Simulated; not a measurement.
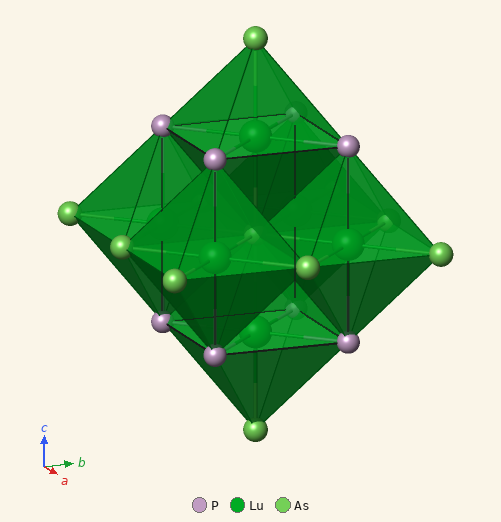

An orthographic polyhedral view of the structure, slightly off an axis. The conventional unit cell is outlined; an atom on or near a face, edge or corner is repeated at each equivalent position. A few atoms beyond the faces are included.

Lu2AsP, space group P4/mmm (No. 123), a = 3.961 Å, b = 3.961 Å, c = 5.597 Å, α = 90.00°, β = 90.00°, γ = 90.00°. Starting structure: a structure type filled with these elements by a generator (whether the compound takes this form wasn't checked). Earlier steps of the study may have refined or changed the cell and positions. The program was used for an electronic-structure calculation on it.

This one geometry was computed with an electronic-structure code (DFT, plane waves, PAW) at three levels of theory: PBE with spin-orbit coupling, PBE and r2SCAN. It was relaxed beforehand with r2SCAN.

### How does the band gap change with the level of theory?

All levels give a metal.

### Collect the results in a table.

| level | cutoff (eV) | k-mesh of the run's cell | gap (eV) | pressure (GPa) |
| --- | --- | --- | --- | --- |
| PBE with spin-orbit coupling | 420 | 6×6×6 | metal | 0.3 |
| PBE | 420 | 6×6×6 | metal | 0.6 |
| r2SCAN | 500 | 6×6×6 | metal | -0.1 |

Gaps are taken on the k-mesh, the band path or extra points of each run.

Time and hardware: 3 timed runs behind this (inputs of 4 atoms) needed 19 s to 1.7 min of wall time each, on 2 threads of Arm Neoverse N1. Of these: PBE band structure, 19 s; r2SCAN single point, 30 s. The times give a sense of scale, and aren't a controlled comparison. The hosts were shared, so the times are rough. The program was a development build.
